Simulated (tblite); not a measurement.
**C2H8SSi2 (SMILES C1C[SiH2]S[SiH2]1): levels of theory compared**

We compute a comparison of 3 runs (GFN2-xTB, GFN1-xTB, IPEA1-xTB) of C2H8SSi2. The job is set up through a Python script.

The calculation is run with tblite 0.8.0.

7 further runs of the same task are left out: 1 that didn't finish, 6 set aside as unsound or not needed.

**1. The molecule**

C2H8SSi2: 13 atoms, total charge 0, spin state singlet. As SMILES, `C1C[SiH2]S[SiH2]1`. The coordinates come from a GFN2-xTB relaxation. This is one conformer, not always the lowest.

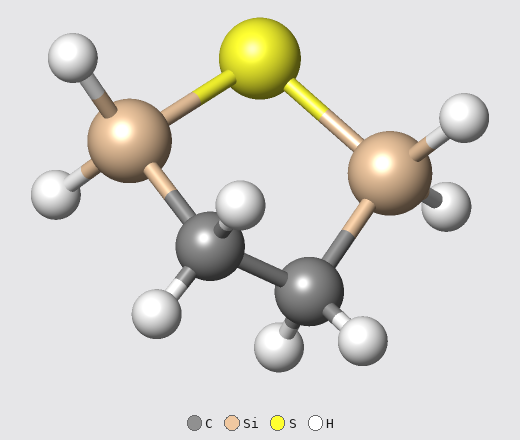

The structure, seen from a chosen angle (carbon grey, silicon light orange, sulfur yellow, hydrogen white).

**2. The charge distribution at GFN2-xTB (run 1)**

File run.py:

```python
import json
import numpy as np
from tblite.interface import Calculator

symbols = ["C", "C", "Si", "S", "Si", "H", "H", "H", "H", "H", "H", "H", "H"]
numbers = np.array([6, 6, 14, 16, 14, 1, 1, 1, 1, 1, 1, 1, 1])
positions = np.array([  # bohr
    [-0.338866, 1.977920, 0.975628],
    [-1.611691, -0.578256, 1.430012],
    [0.535870, -3.268924, 0.373958],
    [2.363348, -1.691116, -2.905756],
    [1.059796, 2.125772, -2.338404],
    [-1.675885, 3.514324, 1.292025],
    [1.179265, 2.231124, 2.352520],
    [-3.367757, -0.659571, 0.346538],
    [-2.137790, -0.778000, 3.412562],
    [2.476335, -3.841530, 2.250607],
    [-0.856292, -5.502410, -0.427154],
    [3.233151, 3.800920, -2.516926],
    [-0.859466, 2.669767, -4.245610],
])

tb = Calculator("GFN2-xTB", numbers, positions, charge=0, uhf=0)
tb.add("bond-orders")
tb.add("molecular-multipoles")
sp = tb.singlepoint()

thr = 0.3
print(f"Total energy: {sp.get('energy') * 27.211386:.8f} eV")
eps = np.atleast_2d(sp.get("orbital-energies")) * 27.211386
occ = np.atleast_2d(sp.get("orbital-occupations"))
filled = occ.sum(axis=0) if eps.shape[0] == 1 else occ[0]
homo = np.nonzero(filled > 0.5)[0].max()
print("  MO   occupation   energy/eV")
for i in range(max(0, homo - 4), min(eps.shape[1], homo + 5)):
    print(f"{i + 1:4d} {filled[i]:10.4f} {eps[0, i]:12.4f}")
mu = sp.get("dipole") * 2.541746
print(f"|mu|: {np.linalg.norm(mu):.4f} D, components " + " ".join(f"{c:.4f}" for c in mu))
q = sp.get("charges")
print("atom     charge    atomic energy/Eh")
for i, (s, e) in enumerate(zip(symbols, sp.get("energies"))):
    print(f"{s:<2}{i + 1:<3} {q[i]:9.4f} {e:14.6f}")
bo = sp.get("bond-orders")
bo = bo[..., 0] if bo.ndim == 3 else bo
print("Wiberg-Mayer bond orders above {}:".format(thr))
for i in range(len(symbols)):
    for k in range(i):
        if bo[i, k] > thr:
            print(f"  {symbols[k]}{k + 1}-{symbols[i]}{i + 1}  {bo[i, k]:.3f}")
print("traceless quadrupole (xx xy yy xz yz zz, e bohr^2):", np.round(sp.get("quadrupole"), 4))
out = {k: np.asarray(sp.get(k)).tolist() for k in ("energy", "gradient", "charges", "dipole", "orbital-energies", "orbital-occupations", "bond-orders", "energies", "quadrupole")}
out.update(symbols=symbols, positions=(positions * 0.529177210903).tolist())
json.dump(out, open("results.json", "w"))
```

The run is started by

```
$ python run.py
```

The log of the run:

```text
------------------------------------------------------------
  cycle        total energy    energy error   density error
------------------------------------------------------------
      1     -14.76447614594  -1.4921314E+01   3.4229262E-01
      2     -15.06986147826  -3.0538533E-01   9.3511481E-02
      3     -15.09731013224  -2.7448654E-02   1.0049040E-01
      4     -15.11199770794  -1.4687576E-02   4.0404078E-02
      5     -15.11122969202   7.6801592E-04   2.0689859E-02
      6     -15.11218033156  -9.5063954E-04   7.7151444E-03
      7     -15.11226914541  -8.8813852E-05   2.9996978E-03
      8     -15.11231226039  -4.3114983E-05   1.5691944E-03
      9     -15.11232382096  -1.1560574E-05   5.5557492E-04
     10     -15.11232397818  -1.5721877E-07   2.7317279E-04
     11     -15.11232407132  -9.3136343E-08   7.5262540E-05
     12     -15.11232406691   4.4104542E-09   5.7324305E-05
     13     -15.11232408384  -1.6929372E-08   8.4492450E-06
------------------------------------------------------------

 total:                                   0.011 sec
Total energy: -411.22728400 eV
  MO   occupation   energy/eV
  11     2.0000     -11.5464
  12     2.0000     -11.3184
  13     2.0000     -10.9780
  14     2.0000     -10.8063
  15     2.0000      -9.9827
  16     0.0000      -5.5292
  17     0.0000      -5.5177
  18     0.0000      -4.9796
  19     0.0000      -4.9104
|mu|: 3.4932 D, components -2.0026 1.4388 2.4743
atom     charge    atomic energy/Eh
C 1     -0.1502      -2.169366
C 2     -0.1503      -2.169379
Si3      0.4986      -1.660567
S 4     -0.4730      -3.451539
Si5      0.4986      -1.660569
H 6      0.0147      -0.503008
H 7      0.0201      -0.500324
H 8      0.0201      -0.500309
H 9      0.0147      -0.503013
H 10    -0.0705      -0.497093
H 11    -0.0762      -0.500034
H 12    -0.0760      -0.500036
H 13    -0.0706      -0.497090
Wiberg-Mayer bond orders above 0.3:
  C1-C2  1.031
  C2-Si3  0.889
  Si3-S4  0.952
  C1-Si5  0.889
  S4-Si5  0.952
  C1-H6  0.984
  C1-H7  0.981
  C2-H8  0.981
  C2-H9  0.984
  Si3-H10  0.884
  Si3-H11  0.882
  Si5-H12  0.882
  Si5-H13  0.884
traceless quadrupole (xx xy yy xz yz zz, e bohr^2): [ -1.4318   6.9809   4.0964  11.5228 -10.167   -2.6647]
```

Run time: 0.24 s. Hardware: 1 thread of Arm Neoverse N1, shared host.

Atomic charges (e):

| atom | Mulliken |
| --- | --- |
| C1 | -0.150 |
| C2 | -0.150 |
| Si3 | +0.499 |
| S4 | -0.473 |
| Si5 | +0.499 |
| H6 | +0.015 |
| H7 | +0.020 |
| H8 | +0.020 |
| H9 | +0.015 |
| H10 | -0.070 |
| H11 | -0.076 |
| H12 | -0.076 |
| H13 | -0.071 |

**3. Energy and one-electron properties at GFN1-xTB (run 2)**

File script.py:

```python
# GFN1-xTB single point with population analysis
import json
import numpy as np
from tblite.interface import Calculator

symbols = ["C", "C", "Si", "S", "Si", "H", "H", "H", "H", "H", "H", "H", "H"]
numbers = np.array([6, 6, 14, 16, 14, 1, 1, 1, 1, 1, 1, 1, 1])
positions = np.array([  # bohr
    [-0.338866, 1.977920, 0.975628],
    [-1.611691, -0.578256, 1.430012],
    [0.535870, -3.268924, 0.373958],
    [2.363348, -1.691116, -2.905756],
    [1.059796, 2.125772, -2.338404],
    [-1.675885, 3.514324, 1.292025],
    [1.179265, 2.231124, 2.352520],
    [-3.367757, -0.659571, 0.346538],
    [-2.137790, -0.778000, 3.412562],
    [2.476335, -3.841530, 2.250607],
    [-0.856292, -5.502410, -0.427154],
    [3.233151, 3.800920, -2.516926],
    [-0.859466, 2.669767, -4.245610],
])

calculator = Calculator("GFN1-xTB", numbers, positions, charge=0, uhf=0)
calculator.set("verbosity", 0)
calculator.add("bond-orders")
calculator.add("molecular-multipoles")
wfn = calculator.singlepoint()

thr = 0.1
print(f"Energy: {wfn.get('energy') * 27.211386:.8f} eV")
eps = np.atleast_2d(wfn.get("orbital-energies")) * 27.211386
occ = np.atleast_2d(wfn.get("orbital-occupations"))
filled = occ.sum(axis=0) if eps.shape[0] == 1 else occ[0]
homo = np.nonzero(filled > 0.5)[0].max()
print("  MO   occupation   energy/eV")
for i in range(max(0, homo - 4), min(eps.shape[1], homo + 5)):
    print(f"{i + 1:4d} {filled[i]:10.4f} {eps[0, i]:12.4f}")
mu = wfn.get("dipole") * 2.541746
print(f"|mu|: {np.linalg.norm(mu):.4f} D, components " + " ".join(f"{c:.4f}" for c in mu))
q = wfn.get("charges")
print("atom     charge    atomic energy/Eh")
for i, (s, e) in enumerate(zip(symbols, wfn.get("energies"))):
    print(f"{s:<2}{i + 1:<3} {q[i]:9.4f} {e:14.6f}")
bo = wfn.get("bond-orders")
bo = bo[..., 0] if bo.ndim == 3 else bo
print("Wiberg-Mayer bond orders above {}:".format(thr))
for i in range(len(symbols)):
    for k in range(i):
        if bo[i, k] > thr:
            print(f"  {symbols[k]}{k + 1}-{symbols[i]}{i + 1}  {bo[i, k]:.3f}")
print("traceless quadrupole (xx xy yy xz yz zz, e bohr^2):", np.round(wfn.get("quadrupole"), 4))
out = {k: np.asarray(wfn.get(k)).tolist() for k in ("energy", "gradient", "charges", "dipole", "orbital-energies", "orbital-occupations", "bond-orders", "energies", "quadrupole")}
out.update(symbols=symbols, positions=(positions * 0.529177210903).tolist())
json.dump(out, open("results.json", "w"))
```

The run is started by

```
$ python script.py
```

The log of the run:

```text
Energy: -436.30268680 eV
  MO   occupation   energy/eV
  11     2.0000     -12.3363
  12     2.0000     -12.1687
  13     2.0000     -11.6383
  14     2.0000     -11.5349
  15     2.0000     -11.2735
  16     0.0000      -5.5459
  17     0.0000      -5.4480
  18     0.0000      -4.5966
  19     0.0000      -4.5794
|mu|: 2.4335 D, components -1.3893 1.0041 1.7272
atom     charge    atomic energy/Eh
C 1     -0.1353      -2.154233
C 2     -0.1353      -2.154255
Si3      0.2807      -1.907108
S 4     -0.1820      -3.758657
Si5      0.2806      -1.907126
H 6      0.0345      -0.510387
H 7      0.0420      -0.507285
H 8      0.0420      -0.507293
H 9      0.0345      -0.510391
H 10    -0.0665      -0.529415
H 11    -0.0644      -0.529134
H 12    -0.0642      -0.529104
H 13    -0.0667      -0.529442
Wiberg-Mayer bond orders above 0.1:
  C1-C2  0.951
  C2-Si3  1.016
  Si3-S4  1.214
  C1-Si5  1.016
  Si3-Si5  0.153
  S4-Si5  1.214
  C1-H6  0.942
  C1-H7  0.932
  C2-H8  0.932
  C2-H9  0.942
  Si3-H10  0.928
  Si3-H11  0.928
  Si5-H12  0.928
  Si5-H13  0.928
traceless quadrupole (xx xy yy xz yz zz, e bohr^2): [-0.7644  2.6433  1.9252  3.7839 -3.8983 -1.1608]
```

It took 0.26 s on 1 thread of Arm Neoverse N1, shared host.

Atomic charges (e):

| atom | Mulliken |
| --- | --- |
| C1 | -0.135 |
| C2 | -0.135 |
| Si3 | +0.281 |
| S4 | -0.182 |
| Si5 | +0.281 |
| H6 | +0.034 |
| H7 | +0.042 |
| H8 | +0.042 |
| H9 | +0.034 |
| H10 | -0.066 |
| H11 | -0.064 |
| H12 | -0.064 |
| H13 | -0.067 |

**4. The charge distribution at IPEA1-xTB (ddCOSMO ε = 46.7) (run 3)**

File calc.py:

```python
# IPEA1-xTB spin-state energies
import json
import numpy as np
from tblite.interface import Calculator
from tblite.interface import symbols_to_numbers

geometry = """
C     -0.179320     1.046670     0.516280
C     -0.852870    -0.306000     0.756730
Si     0.283570    -1.729840     0.197890
S      1.250630    -0.894900    -1.537660
Si     0.560820     1.124910    -1.237430
H     -0.886840     1.859700     0.683710
H      0.624040     1.180660     1.244900
H     -1.782140    -0.349030     0.183380
H     -1.131270    -0.411700     1.805850
H      1.310420    -2.032850     1.190970
H     -0.453130    -2.911750    -0.226040
H      1.710910     2.011360    -1.331900
H     -0.454810     1.412780    -2.246680
"""
lines = [l.split() for l in geometry.strip().splitlines()]
symbols = [l[0] for l in lines]
numbers = np.array(symbols_to_numbers(symbols))
positions = np.array([l[1:4] for l in lines], float) / 0.529177210903

def run(charge, uhf):
    calculator = Calculator("IPEA1-xTB", numbers, positions, charge=charge, uhf=uhf)
    calculator.add("spin-polarization", 1.0)
    calculator.add("ddX-solvation", 46.7, "cosmo")
    return calculator.singlepoint()

states = [[0, 0], [0, 2], [0, 4], [0, 6]]  # charge, unpaired electrons
runs = [run(q, n) for q, n in states]
e = np.array([x.get('energy') for x in runs])
for (q, n), x in zip(states, e):
    print(f"charge {q:+d}, {n} unpaired: E = {x:.8f} Eh, relative {(x - e[0]) * 627.5095:.4f} kcal/mol")
out = {k: np.asarray(runs[0].get(k)).tolist() for k in ("energy", "gradient", "charges", "dipole", "orbital-energies", "orbital-occupations")}
out.update(symbols=symbols, positions=(positions * 0.529177210903).tolist(), state_energies=e.tolist(), state_charges=[x.get("charges").tolist() for x in runs])
json.dump(out, open("results.json", "w"))
```

The run is started by

```
$ python calc.py
```

The log of the run:

```text
------------------------------------------------------------
  cycle        total energy    energy error   density error
------------------------------------------------------------
      1     -16.93090471355  -1.7136458E+01   3.3356595E-01
      2     -16.98191879385  -5.1014080E-02   1.8065664E-01
      3     -16.96019981098   2.1718983E-02   9.0897633E-02
[... 4 lines of this table left out ...]
      8     -16.99573419848  -9.9679660E-09   1.3623231E-05
------------------------------------------------------------

 total:                                   0.258 sec
------------------------------------------------------------
  cycle        total energy    energy error   density error
------------------------------------------------------------
      1     -16.75679099174  -1.6962344E+01   3.2848973E-01
      2     -16.77341555993  -1.6624568E-02   2.0573042E-01
      3     -16.76035772183   1.3057838E-02   1.0539337E-01
[... 9 lines of this table left out ...]
     13     -16.78754505697  -9.1102219E-08   1.9565439E-05
------------------------------------------------------------

 total:                                   0.412 sec
------------------------------------------------------------
  cycle        total energy    energy error   density error
------------------------------------------------------------
      1     -16.55350354696  -1.6759057E+01   3.4303339E-01
      2     -16.55586412445  -2.3605775E-03   2.2106810E-01
      3     -16.41524686294   1.4061726E-01   1.5975279E-01
[... 11 lines of this table left out ...]
     15     -16.56605925615  -1.9094877E-09   3.9255188E-06
------------------------------------------------------------

 total:                                   0.472 sec
------------------------------------------------------------
  cycle        total energy    energy error   density error
------------------------------------------------------------
      1     -16.32146791663  -1.6527021E+01   3.6968447E-01
      2     -16.28523920074   3.6228716E-02   2.6299372E-01
      3     -15.85184134846   4.3339785E-01   2.6017300E-01
[... 10 lines of this table left out ...]
     14     -16.33303585249  -7.5691560E-09   7.6369713E-06
------------------------------------------------------------

 total:                                   0.440 sec
charge +0, 0 unpaired: E = -16.99573420 Eh, relative 0.0000 kcal/mol
charge +0, 2 unpaired: E = -16.78754506 Eh, relative 130.6407 kcal/mol
charge +0, 4 unpaired: E = -16.56605926 Eh, relative 269.6251 kcal/mol
charge +0, 6 unpaired: E = -16.33303585 Eh, relative 415.8495 kcal/mol
```

Wall time 1.8 s (1 thread of Arm Neoverse N1, shared host).

Atomic charges (e):

| atom | Mulliken |
| --- | --- |
| C1 | -0.075 |
| C2 | -0.075 |
| Si3 | +0.195 |
| S4 | -0.223 |
| Si5 | +0.195 |
| H6 | +0.039 |
| H7 | +0.049 |
| H8 | +0.049 |
| H9 | +0.039 |
| H10 | -0.050 |
| H11 | -0.047 |
| H12 | -0.047 |
| H13 | -0.050 |

**5. All runs side by side**

| run | level | dielectric constant | spin polarization | energy (Eh) | dipole moment (D) | HOMO energy (eV) | LUMO energy (eV) | wall time |
| --- | --- | --- | --- | --- | --- | --- | --- | --- |
| 1 | GFN2-xTB | – | – | -15.112324 | 3.49 | -9.98 | -5.53 | 0.24 s |
| 2 | GFN1-xTB | – | – | -16.033828 | 2.43 | -11.27 | -5.55 | 0.26 s |
| 3 | IPEA1-xTB (ddCOSMO ε = 46.7) | 46.7 | 1 | -16.995734 | 3.52 | -11.42 | -5.75 | 1.8 s |

**6. Summary of results**

```
                       quantity         value
            run 3: total energy  -16.99573 Eh
           run 3: dipole moment        3.52 D
             run 3: HOMO energy     -11.42 eV
             run 3: LUMO energy      -5.75 eV
           run 3: HOMO–LUMO gap       5.67 eV
run 3: largest force on an atom    1.187 eV/Å
```

**Reading.** The dipole moment (its size) runs from 2.43 D (GFN1-xTB) to 3.52 D (IPEA1-xTB). The two ends differ in method and solvent. The HOMO–LUMO gap runs from 4.45 eV (GFN2-xTB) to 5.73 eV (GFN1-xTB). Force-field and semi-empirical energies have zeros of their own, so their totals don't compare. All runs together took 2.3 s, the longest 1.8 s.
